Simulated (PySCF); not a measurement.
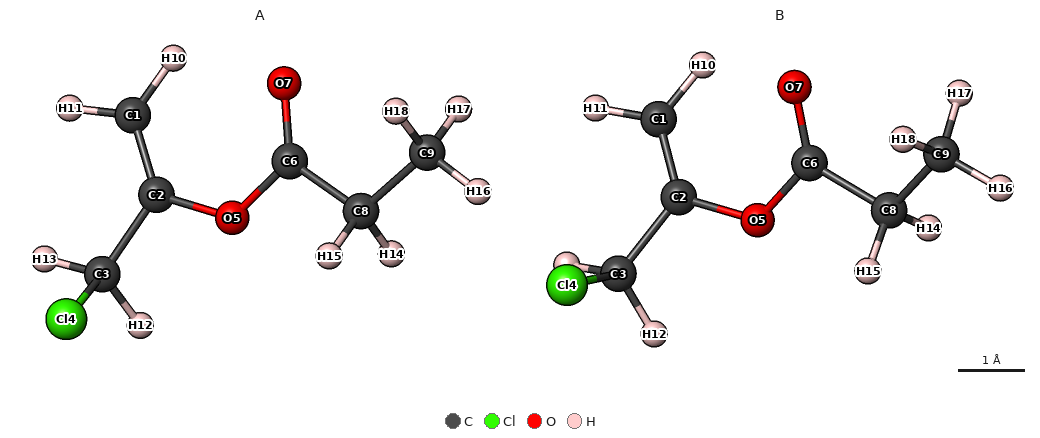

Two geometries of C6H9ClO2, drawn at one scale. One is the start of a relaxation, the other its converged end. A ball-and-stick model, seen at a tilt.

All numbers below come from PBE0-D3(BJ)/def2-SVP geometry optimisation, gas phase in PySCF. 

**Which of the two is the end point?**

Structure A is the relaxed one. The start comes from GFN2-xTB. Over 12 geometry steps the energy falls by 8.03 kJ/mol. The largest force component goes from 0.83 to 0.016 eV/Å. The atom that moves furthest after the best rigid fit is Cl4 (0.63 Å). Largest moves by element: Cl 0.63 Å, H 0.57 Å, O 0.25 Å, C 0.23 Å. Among the contacts that change: C1–H10 1.074 → 1.087 Å, C2–O5 1.385 → 1.373 Å, C1–C2 1.324 → 1.336 Å, C3–H12 1.089 → 1.099 Å. Bond angles that change, for instance: H14–C8–H15 107.4° → 104.9°, C2–C3–Cl4 109.4° → 111.4°.

Cost: the PBE0-D3(BJ)/def2-SVP geometry optimisation behind this (18 atoms in its input) took 3.3 min of wall time on one thread (processor not recorded).
